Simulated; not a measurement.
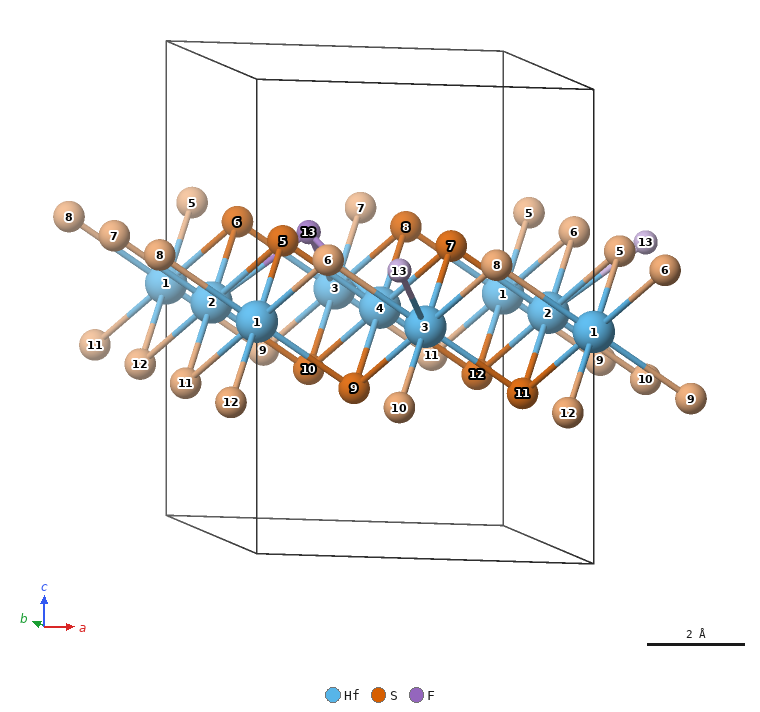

*The starting structure (ball-and-stick view of the cell of the calculation, with the vacuum cut short, seen slightly off an axis; neighbours outside the cell are drawn fainter; atoms are numbered from 1 in the order of the input). An atom can appear more than once, as a periodic image.*

# Geometry relaxation of Hf₄S₈F (part 1 of 3)

System: Hf₄S₈F (slab, 13 atoms in the cell).
Method: DFT PBE+D3(BJ), scalar-relativistic, plane waves, PAW, PAW set soft_1, spin-polarised.

The input holds or restrains some coordinates. Forces given for the steps count only the free coordinates. Figures and captions count atoms from 1; the log counts them from 0 in places.

Input
```yaml
crystal:
  lattice:
    - [7.2368784589, 0.0, 0.0]
    - [-3.6184392294, 6.2673205895, 0.0]
    - [0.0, 0.0, 18.4110910089]
  atoms:
    - { symbol: Hf, position: [0.0, 0.0, 0.2963184258] }
    - { symbol: Hf, position: [0.0, 0.5, 0.2963184258] }
    - { symbol: Hf, position: [0.5, 0.0, 0.2963184258] }
    - { symbol: Hf, position: [0.5, 0.5, 0.2963184258] }
    - { symbol: S, position: [0.1666666667, 0.3333333333, 0.3753765057] }
    - { symbol: S, position: [0.1666666667, 0.8333333333, 0.3753765057] }
    - { symbol: S, position: [0.6666666667, 0.3333333333, 0.3753765057] }
    - { symbol: S, position: [0.6666666667, 0.8333333333, 0.3753765057] }
    - { symbol: S, position: [0.3333333333, 0.1666666667, 0.2172603458] }
    - { symbol: S, position: [0.3333333333, 0.6666666667, 0.2172603458] }
    - { symbol: S, position: [0.8333333333, 0.1666666667, 0.2172603458] }
    - { symbol: S, position: [0.8333333333, 0.6666666667, 0.2172603458] }
    - { symbol: F, position: [0.3333333333, 0.6666666667, 0.3727158832], spin: 1.0 }
basis:
  ecutwfc: 420
kpoints:
  mp_grid: { grid: [6, 6, 1] }
hamiltonian:
  xc: pbe
  pseudopotentials: { kind: paw, paw: { folder: soft_1 } }
  dispersion: d3bj
scf:
  occupations: { method: gaussian, width: 0.05 }
output:
  forces: true
  eigenvalues: true
  populations: true
magnetization:
  spin_polarized: true
relax:
  adjacent_minimum: "off"
  f_tol: 0.025
  max_steps: 16
  constraints:
    - { sites: [0, 1, 2, 3, 4, 5, 6, 7, 8, 9, 10, 11] }
    - { sites: [12], fix: xy }
efield:
  axis: 3
  dipole_correction: true
  ramp_width: 0.04
```

Run on 4 threads of AMD EPYC (Zen 5), 64 GiB of memory available, shared host.

Command:
```bash
dft run input.yaml --threads 4 --pin off --max-ram 12288MiB --backend cpu --events-out ev --progress --plain --runs-dir out
```

The program's output
```
Engine: dft, x86_64-unknown-linux-gnu
Pseudopotentials: kind: paw
Pseudopotential: Hf, paw, valence charge 26, recommended cutoff 420 eV (normal), [file]
Pseudopotential: S, paw, valence charge 6, recommended cutoff 420 eV (normal), [file]
Pseudopotential: F, paw, valence charge 7, recommended cutoff 420 eV (normal), [file]
Functional definition: PBE
  parameter kappa = 0.804
  parameter beta = 0.06672455060314922
  exchange = pbe_x(kappa = kappa, mu = beta*pi^2/3)
  correlation = pbe_c(beta = beta)
Crystal: 13 atoms, lattice volume = 835.050 Å³
Basis set: ecut = 420 eV, 16249 PW (Γ), exchange–correlation on 100×100×250 points (8 copies of the dense FFT grid, shifted against one another)
Bands: 96, of which v1, the nominal top of the filled ones, is band 80 counted from 1 (79 counted from 0)
Symmetry: 6 space group operations
k-points: 7 of 36 (time reversal used)
Non-local potential: Hf, projectors of the file, l = 0: 3, l = 1: 2, l = 2: 2, l = 3: 3
Non-local potential: S, projectors of the file, l = 0: 2, l = 1: 2, l = 2: 1
Non-local potential: F, projectors of the file, l = 0: 2, l = 1: 2, l = 2: 1
PAW form: soft (Blöchl's): semilocal exchange-correlation on the pseudo side does not see the compensation charge
PAW one-centre angular grid: Hf, 590 points (default); XC on 64 Gauss nodes
PAW one-centre angular grid: S, 110 points (default); XC on 64 Gauss nodes
PAW one-centre angular grid: F, 110 points (default); XC on 64 Gauss nodes
Initial density: superposition of atomic densities (neutral atoms: chi_scale 0, normalization atom)
Starting moments: Σ|m| = 1 μB on 1 of 13 sites
Initial wavefunctions: pseudopotential atomic-orbital guess
Functional: x = pbe(κ = 0.804, μ = 0.2195149727645171), c = pbe(β = 0.06672455060314922)
SCF iter   1: F=—  HF=-70933.114080 eV  |F-HF|=—  |Δ(HF+E_count)|=         —  Δρ=1.74e-2 (↑1.63e-2 ↓1.74e-2)  dr2=1.19e1  dr2_m=3.81e-1  M=1.000 μB ∫|m|=1.059 μB  β_m=1.00  ethr=3.10e-3  p=-0.000 e·Å  D=-1.10e-6 V/Å  ΔV_dip=0.00 eV  dr2_dipole=5.26e-3  V_vac-E_F(+/−)=6.99/6.99 eV  ⟨swp⟩=8.0  Hψ=6150  notcnv=0  defer=10
Mixer restart at iter 1: flushing history
efield: sawtooth ramp at fractional position 0.7763 (placed from the atoms, in the widest stretch of the axis that holds none; the zero of the levels goes with the place), width 0.0400; the density the first Hamiltonian is built on has a dipole p = -0.000 e·Å; the dipole correction subtracts the counter field D = -1.10e-6 V/Å, which shifts the + side's vacuum level by +0.00 eV against the − side's; the planar-averaged density in the ramp window peaks in size at 2.0e-6 e/Å³
preconditioner: auto → Resta (q_TF=auto, 2.069 Å⁻¹)  ε∞=2.6  [insulator: Δε(μ)=0.109 eV  Ē_g=11.394 eV  σ=0.050 eV  W_gap=0.51  n_scr=138 (ndim 8)  ℏωp=14.4 eV  f_vac=0.656  D(μ)=0.71/eV (n_scr^D=2)  ε∞_Penn≈2.6  vacuum switching on, ρ_ref=9.4e-3 e/Å³]
spin=Collinear: Resta preconditioning applied to the charge; magnetization (m = ρ↑ − ρ↓) channel mixes plain (no charge-response kernel on spin).
SCF iter   2: F=—  HF=-70930.910813 eV  |F-HF|=—  |Δ(HF+E_count)|=    2.20e0  Δρ=8.97e-3 (↑8.75e-3 ↓8.97e-3)  dr2=3.16e0  dr2_m=1.08e-2  M=1.000 μB ∫|m|=1.092 μB  β_m=1.00  ethr=3.10e-3  p=0.027 e·Å  D=5.84e-3 V/Å  ΔV_dip=-0.11 eV  dr2_dipole=2.57e-4  V_vac-E_F(+/−)=6.64/6.75 eV  ⟨swp⟩=3.0  Hψ=2119  notcnv=0  defer=136  κ⁻¹=1.0e0(r=1)
density mixer auto → broyden: gapped, with many states about μ (density of states about μ 0.32 of a free-electron gas's, 138 screened modes)
SCF iter   3: F=—  HF=-70930.541500 eV  |F-HF|=—  |Δ(HF+E_count)|=   3.69e-1  Δρ=4.15e-3 (↑4.11e-3 ↓4.15e-3)  dr2=4.56e-1  dr2_m=9.79e-4  M=1.000 μB ∫|m|=1.091 μB  β_m=1.00  ethr=1.99e-3  p=0.017 e·Å  D=3.74e-3 V/Å  ΔV_dip=-0.07 eV  dr2_dipole=2.65e-5  V_vac-E_F(+/−)=6.25/6.31 eV  ⟨swp⟩=3.0  Hψ=2395  notcnv=0  defer=136  κ⁻¹=4.4e-2(r=2)
SCF iter   4: F=—  HF=-70930.634458 eV  |F-HF|=—  |Δ(HF+E_count)|=   9.30e-2  Δρ=2.00e-3 (↑1.93e-3 ↓2.00e-3)  dr2=7.79e-2  dr2_m=4.46e-4  M=1.000 μB ∫|m|=1.064 μB  β_m=1.00  ethr=2.87e-4  p=0.013 e·Å  D=2.91e-3 V/Å  ΔV_dip=-0.05 eV  dr2_dipole=3.07e-5  V_vac-E_F(+/−)=6.02/6.08 eV  ⟨swp⟩=3.2  Hψ=2784  notcnv=0  defer=140  κ⁻¹=7.0e-3(r=3)
SCF iter   5: F=—  HF=-70930.679623 eV  |F-HF|=—  |Δ(HF+E_count)|=         —  Δρ=1.08e-3 (↑1.06e-3 ↓1.08e-3)  dr2=2.37e-2  dr2_m=1.92e-4  M=1.000 μB ∫|m|=1.053 μB  β_m=1.00  ethr=4.90e-5  p=0.010 e·Å  D=2.20e-3 V/Å  ΔV_dip=-0.04 eV  dr2_dipole=1.86e-5  V_vac-E_F(+/−)=5.97/6.01 eV  ⟨swp⟩=2.1  Hψ=2206  notcnv=0  defer=144  κ⁻¹=7.0e-3(r=3)
SCF iter   6: F=—  HF=-70930.681068 eV  |F-HF|=—  |Δ(HF+E_count)|=   1.44e-3  Δρ=6.50e-4 (↑6.50e-4 ↓6.29e-4)  dr2=8.80e-3  dr2_m=4.68e-6  M=1.000 μB ∫|m|=1.050 μB  β_m=1.00  ethr=1.49e-5  p=0.008 e·Å  D=1.81e-3 V/Å  ΔV_dip=-0.03 eV  dr2_dipole=1.61e-6  V_vac-E_F(+/−)=5.96/6.00 eV  ⟨swp⟩=1.5  Hψ=1590  notcnv=0  defer=144  κ⁻¹=5.7e-4(r=4)
SCF iter   7: F=—  HF=-70930.682201 eV  |F-HF|=—  |Δ(HF+E_count)|=   1.13e-3  Δρ=1.69e-4 (↑1.50e-4 ↓1.69e-4)  dr2=5.63e-4  dr2_m=2.03e-6  M=1.000 μB ∫|m|=1.047 μB  β_m=1.00  ethr=5.53e-6  p=0.009 e·Å  D=2.01e-3 V/Å  ΔV_dip=-0.04 eV  dr2_dipole=5.52e-6  V_vac-E_F(+/−)=5.94/5.98 eV  ⟨swp⟩=2.0  Hψ=2121  notcnv=0  defer=144  κ⁻¹=6.3e-5(r=5)
SCF iter   8: F=—  HF=-70930.682681 eV  |F-HF|=—  |Δ(HF+E_count)|=   4.80e-4  Δρ=8.85e-5 (↑8.85e-5 ↓8.75e-5)  dr2=1.67e-4  dr2_m=5.70e-7  M=1.000 μB ∫|m|=1.047 μB  β_m=1.00  ethr=3.54e-7  p=0.011 e·Å  D=2.29e-3 V/Å  ΔV_dip=-0.04 eV  dr2_dipole=2.12e-7  V_vac-E_F(+/−)=5.93/5.97 eV  ⟨swp⟩=2.0  Hψ=1975  notcnv=0  defer=144  κ⁻¹=8.4e-6(r=6)
SCF iter   9: F=—  HF=-70930.683636 eV  |F-HF|=—  |Δ(HF+E_count)|=   9.55e-4  Δρ=4.09e-5 (↑3.77e-5 ↓4.09e-5)  dr2=5.87e-5  dr2_m=1.16e-6  M=1.000 μB ∫|m|=1.047 μB  β_m=1.00  ethr=1.05e-7  p=0.011 e·Å  D=2.45e-3 V/Å  ΔV_dip=-0.05 eV  dr2_dipole=2.45e-8  V_vac-E_F(+/−)=5.91/5.96 eV  ⟨swp⟩=2.0  Hψ=2459  notcnv=0  defer=144  κ⁻¹=1.5e-6(r=7)
SCF iter  10: F=—  HF=-70930.683721 eV  |F-HF|=—  |Δ(HF+E_count)|=   8.50e-5  Δρ=1.93e-5 (↑1.93e-5 ↓1.89e-5)  dr2=9.96e-6  dr2_m=3.99e-8  M=1.000 μB ∫|m|=1.047 μB  β_m=1.00  ethr=3.69e-8  p=0.011 e·Å  D=2.43e-3 V/Å  ΔV_dip=-0.04 eV  dr2_dipole=1.01e-7  V_vac-E_F(+/−)=5.91/5.95 eV  ⟨swp⟩=2.9  Hψ=2469  notcnv=0  defer=144  κ⁻¹=4.5e-7(r=8)
SCF iter  11: F=-70930.683730 eV  HF=-70930.683731 eV  |F-HF|=6.57e-7  |Δ(HF+E_count)|=   9.82e-6  Δρ=1.32e-5 (↑1.07e-5 ↓1.32e-5)  dr2=3.28e-6  dr2_m=6.62e-8  M=1.000 μB ∫|m|=1.047 μB  ethr=6.26e-9  p=0.012 e·Å  D=2.51e-3 V/Å  ΔV_dip=-0.05 eV  dr2_dipole=7.84e-8  V_vac-E_F(+/−)=5.91/5.95 eV  ⟨swp⟩=14.4  Hψ=7444  notcnv=0
SCF 1 converged in 11 iterations: F = -70930.683730 eV  dr2 = 3.28e-6
  greatest PAW one-centre occupation: 0.999 electrons in one spin orbital (limit 2), on the Hf atom at site 0 (counted from 0), in its partial waves of l = 0
relax step   1: F+E_penalty+E_count = -70930.68373029 eV  Δ(F+E_penalty+E_count) = +0.000e0 eV  max|allowed force component| = 1.990e-1 eV/Å  Δτ_max = 0.0000 Å  (11 SCF iters, dr2 threshold 1.56e-5 eV, accepted)
Initial density: handed on by an earlier stage of this run
Starting moments: Σ|m| = 1 μB on 1 of 13 sites; this step starts from the density that it was given
Initial wavefunctions: those handed on with the density
iter 1 solved again at ethr=1.02e-6 eV; its pass at ethr=3.10e-3 eV (dr2=1.63e-3 eV) is discarded
SCF iter   1: F=—  HF=-70930.689281 eV  |F-HF|=—  |Δ(HF+E_count)|=         —  Δρ=8.57e-4 (↑5.97e-4 ↓8.57e-4)  dr2=1.75e-3  dr2_m=3.51e-3  M=1.000 μB ∫|m|=1.046 μB  β_m=1.00  ethr=1.02e-6  p=0.012 e·Å  D=2.51e-3 V/Å  ΔV_dip=-0.05 eV  dr2_dipole=1.00e-4  V_vac-E_F(+/−)=5.92/5.97 eV  ⟨swp⟩=3.0  Hψ=4268  notcnv=0  defer=120
efield: sawtooth ramp at fractional position 0.7763 (handed on by an earlier solve), width 0.0400; the density the first Hamiltonian is built on has a dipole p = 0.012 e·Å; the dipole correction subtracts the counter field D = 2.51e-3 V/Å, which shifts the + side's vacuum level by -0.05 eV against the − side's; the planar-averaged density in the ramp window peaks in size at 2.3e-6 e/Å³
preconditioner: auto → Resta (q_TF=auto, 2.069 Å⁻¹)  ε∞=2.5  [insulator: Δε(μ)=0.106 eV  Ē_g=11.835 eV  σ=0.050 eV  W_gap=0.57  n_scr=138 (ndim 8)  ℏωp=14.5 eV  f_vac=0.668  D(μ)=0.93/eV (n_scr^D=2)  ε∞_Penn≈2.5  vacuum switching on, ρ_ref=1.0e-2 e/Å³]
spin=Collinear: Resta preconditioning applied to the charge; magnetization (m = ρ↑ − ρ↓) channel mixes plain (no charge-response kernel on spin).
SCF iter   2: F=—  HF=-70930.691397 eV  |F-HF|=—  |Δ(HF+E_count)|=   2.12e-3  Δρ=2.37e-4 (↑1.90e-4 ↓2.37e-4)  dr2=5.98e-4  dr2_m=3.14e-5  M=1.000 μB ∫|m|=1.046 μB  β_m=1.00  ethr=1.02e-6  p=0.015 e·Å  D=3.33e-3 V/Å  ΔV_dip=-0.06 eV  dr2_dipole=2.50e-7  V_vac-E_F(+/−)=5.91/5.97 eV  ⟨swp⟩=2.0  Hψ=2232  notcnv=0  defer=120  κ⁻¹=1.0e0(r=1)
density mixer auto → broyden: gapped, with many states about μ (density of states about μ 0.36 of a free-electron gas's, 138 screened modes)
SCF iter   3: F=—  HF=-70930.691352 eV  |F-HF|=—  |Δ(HF+E_count)|=   4.55e-5  Δρ=1.38e-4 (↑1.38e-4 ↓1.38e-4)  dr2=2.45e-4  dr2_m=1.66e-7  M=1.000 μB ∫|m|=1.046 μB  β_m=1.00  ethr=3.76e-7  p=0.015 e·Å  D=3.29e-3 V/Å  ΔV_dip=-0.06 eV  dr2_dipole=7.93e-8  V_vac-E_F(+/−)=5.91/5.97 eV  ⟨swp⟩=1.6  Hψ=1650  notcnv=0  defer=120  κ⁻¹=2.3e-2(r=2)
SCF iter   4: F=—  HF=-70930.691335 eV  |F-HF|=—  |Δ(HF+E_count)|=   1.64e-5  Δρ=4.50e-5 (↑4.50e-5 ↓4.23e-5)  dr2=2.22e-5  dr2_m=9.69e-8  M=1.000 μB ∫|m|=1.046 μB  β_m=1.00  ethr=1.54e-7  p=0.015 e·Å  D=3.34e-3 V/Å  ΔV_dip=-0.06 eV  dr2_dipole=1.08e-7  V_vac-E_F(+/−)=5.92/5.98 eV  ⟨swp⟩=2.3  Hψ=2230  notcnv=0  defer=119  κ⁻¹=5.3e-3(r=3)
SCF iter   5: F=—  HF=-70930.691342 eV  |F-HF|=—  |Δ(HF+E_count)|=   6.87e-6  Δρ=1.42e-5 (↑1.42e-5 ↓1.38e-5)  dr2=2.88e-6  dr2_m=1.71e-8  M=1.000 μB ∫|m|=1.046 μB  β_m=1.00  ethr=1.40e-8  p=0.015 e·Å  D=3.31e-3 V/Å  ΔV_dip=-0.06 eV  dr2_dipole=2.84e-8  V_vac-E_F(+/−)=5.92/5.98 eV  ⟨swp⟩=2.1  Hψ=2236  notcnv=0  defer=119  κ⁻¹=5.9e-4(r=4)
SCF iter   6: F=-70930.691344 eV  HF=-70930.691344 eV  |F-HF|=6.17e-9  |Δ(HF+E_count)|=   1.40e-6  Δρ=5.35e-6 (↑5.03e-6 ↓5.35e-6)  dr2=4.65e-7  dr2_m=4.36e-9  M=1.000 μB ∫|m|=1.046 μB  ethr=1.56e-9  p=0.015 e·Å  D=3.28e-3 V/Å  ΔV_dip=-0.06 eV  dr2_dipole=1.48e-9  V_vac-E_F(+/−)=5.92/5.98 eV  ⟨swp⟩=11.1  Hψ=6507  notcnv=0
SCF 2 converged in 6 iterations: F = -70930.691344 eV  dr2 = 4.65e-7
[... from here on the iterations of each SCF are left out, up to the last one ...]
```

The PBE+D3(BJ) relaxation behind this (13 atoms in its input) took 54 s (wall time) on 4 threads of AMD EPYC 9R45 (Zen 5). The machine was shared, and the program was a development build.
